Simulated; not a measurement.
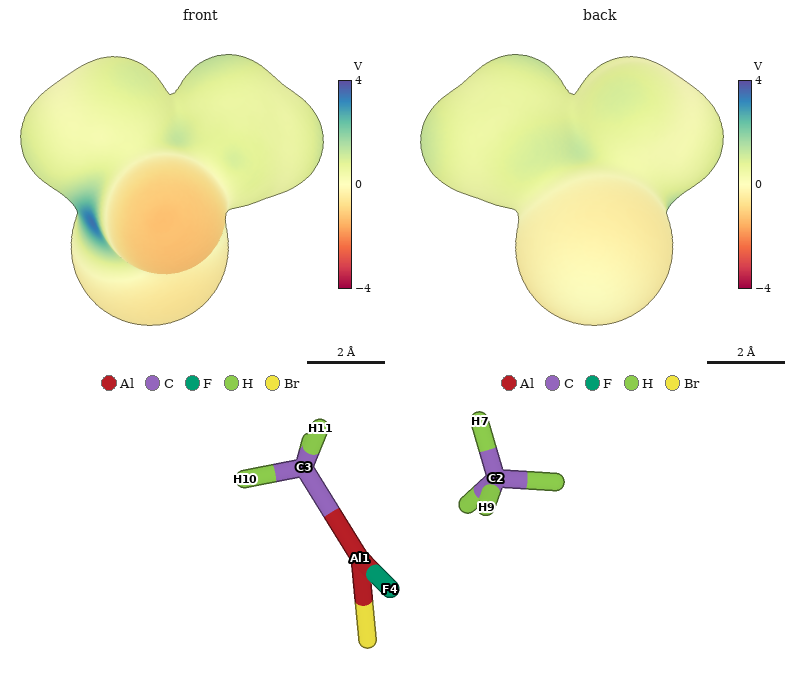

*CH3AlBrF···CH4. The electrostatic potential painted on the density surface at 0.002 e/bohr³, seen from the front and from behind; the colour scale runs from red (negative) to blue (positive). The bare structure is drawn below in the same view.*

The product side of a reaction path; geometry: PBE0-D4/def2-TZVP.

All numbers below come from an electronic-structure code, RKS PBE0-D4/def2-TZVPP.

| atom | x (Å) | y (Å) | z (Å) |
| --- | --- | --- | --- |
| Al | -1.1530 | 0.3940 | 0.4231 |
| C | 1.6345 | -0.2704 | 0.7414 |
| C | -1.0367 | 0.0983 | -1.4796 |
| F | -0.8913 | 1.8873 | 1.0753 |
| H | 0.8629 | -1.0339 | 0.8875 |
| Br | -2.0570 | -1.1272 | 1.8255 |
| H | 1.9989 | -0.3096 | -0.2833 |
| H | 2.4406 | -0.4969 | 1.4387 |
| H | 1.2783 | 0.7384 | 0.9707 |
| H | -2.0088 | 0.2809 | -1.9477 |
| H | -0.3130 | 0.7713 | -1.9452 |
| H | -0.7553 | -0.9324 | -1.7064 |

### Describe the electrostatic potential map.

The most negative region (about −1.3 V) lies over F4, the most positive (about +3.0 V) over Al1.

The PBE0-D4/def2-TZVPP run behind this (12 atoms in its input) took 2.7 s on 8 threads of Arm Neoverse V1. The command was `dft run in.yaml --threads 8 --pin off --events-out ev --progress --plain --max-ram 19148MiB`. The host was shared, so the time is rough. The program was a development build.
